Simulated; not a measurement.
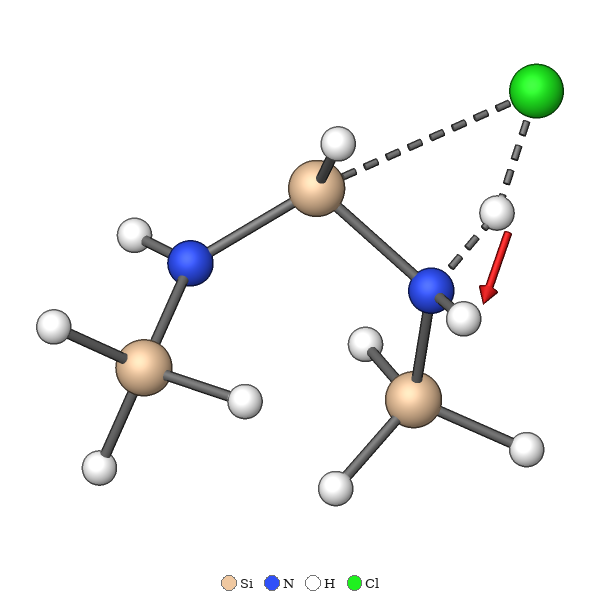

The arrows show one normal mode. Broken sticks mark bonds that form or break. The species is neutral and a spin doublet. Harmonic vibrations computed with UKS PBE0-D4/def2-TZVP at a stationary point of the same level. It is a saddle point of order 1.

Question: At what wavenumber does it lie?

Answer: 630i cm⁻¹; it is mode 1 of 42 counted from the lowest. It is the reaction coordinate: Si1–Cl8 forms (3.02 Å), N2–H7 forms (1.27 Å), H7–Cl8 breaks (1.57 Å), or the reverse.

Cost: the PBE0-D4/def2-TZVP vibrational analysis behind this took 2.5 min of wall time on one NVIDIA H100 GPU, with 4 threads of AMD EPYC 7R13. Shared host and GPU; development build.
